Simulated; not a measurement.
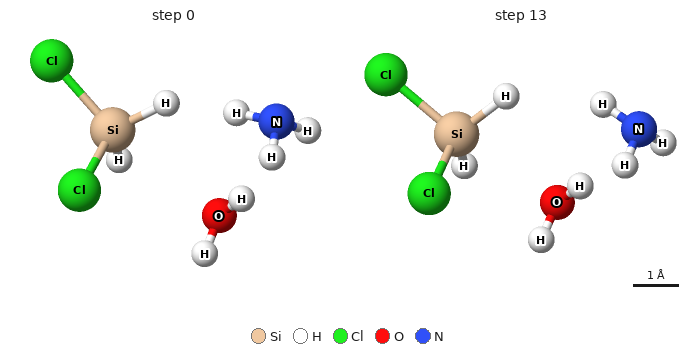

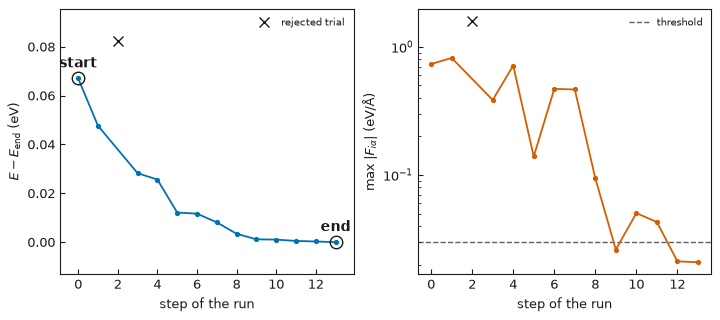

First and last geometry of a relaxation of SiNH₇OCl₂, with the history of the run. A ball-and-stick model, seen from a free direction.

The run was meant to prepare an end point of a later path (reaction) calculation, from a guessed geometry; whether the relaxed structure still is that end point isn't judged here.

Level of theory: RKS PBE/def2-mTZVP.

Input file:
```yaml
crystal:
  periodic: [false, false, false]
  atoms:
    - { symbol: Si, position_ang: [-1.211014, 1.348893, 0.787856] }
    - { symbol: H, position_ang: [-0.712454, 0.014245, 1.035905] }
    - { symbol: Cl, position_ang: [-2.006354, 1.413135, -1.131548] }
    - { symbol: Cl, position_ang: [-2.73406, 1.674905, 2.164157] }
    - { symbol: H, position_ang: [-0.224813, 2.440434, 0.952911] }
    - { symbol: H, position_ang: [1.287108, -0.230152, -0.806205] }
    - { symbol: O, position_ang: [1.384726, 0.739181, -0.725802] }
    - { symbol: H, position_ang: [0.092957, -1.577212, 0.315034] }
    - { symbol: "N", position_ang: [0.662034, -2.337665, -0.062931] }
    - { symbol: H, position_ang: [1.258809, 1.067, -1.634302] }
    - { symbol: H, position_ang: [1.641105, -2.185102, 0.183517] }
    - { symbol: H, position_ang: [0.561955, -2.367762, -1.078591] }
basis:
  gaussian: { orbitals: def2-mTZVP }
hamiltonian:
  xc: pbe
relax:
  f_tol: 0.03
  max_steps: 50
output:
  orbitals: {}
```

Launched with:
```bash
dft run input.yaml --threads 4 --pin off --max-ram 5120MiB --backend cpu --events-out ev --progress --plain --runs-dir out
```

> What do the curves and the structures tell?

It converged. After 12 accepted moves (13 points after the start) the energy has fallen by 0.067 eV. The largest force component goes from 0.74 to 0.021 eV/Å. The line search rejected the trial step at point 2 of the run, counted from 0. The forces were under the threshold at step 9 (counted from 0), but the run went on from there. H8 moves most after the best rigid fit: 0.56 Å. By element the largest moves are H 0.56 Å, Cl 0.46 Å, N 0.41 Å, O 0.36 Å, Si 0.17 Å. Among the contacts that change: Si1–O7 3.066 → 2.731 Å, Si1–H2 1.446 → 1.483 Å, Si1–Cl3 2.079 → 2.089 Å, H6–O7 0.978 → 0.984 Å. Among the angles between lasting bonds that change: H2–Si1–H5 115.6° → 118.2°, Cl3–Si1–Cl4 109.0° → 106.8°.

Cost: the PBE/def2-mTZVP relaxation behind this (12 atoms in its input) took 37 s of wall time on 4 threads of Arm Neoverse N1, with a peak memory of 0.18 GiB. The host was shared, so the time is rough. The program was a development build.
